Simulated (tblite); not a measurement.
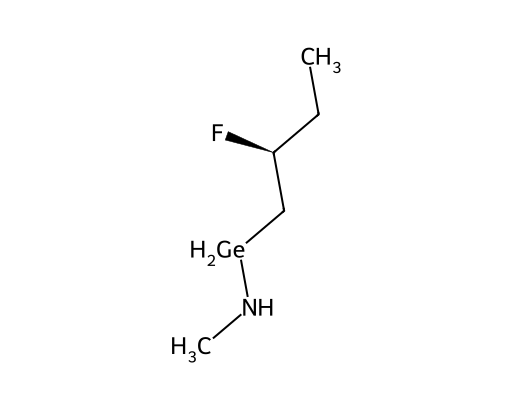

Figure made from data computed with tblite.

2D structure.

**Give its SMILES.**

CC[C@H](F)[CH2][GeH2][NH]C

**Give the formula, hydrogens included.**

C5H14FGeN.

**An optimisation with GFN2-xTB gave a structure of which point group?**

C1.

Timing: the GFN2-xTB harmonic vibrations run behind this (22 atoms in its input) took 0.74 s on one thread of Arm Neoverse V2, with a peak memory of 0.18 GiB. The host was shared with other jobs.
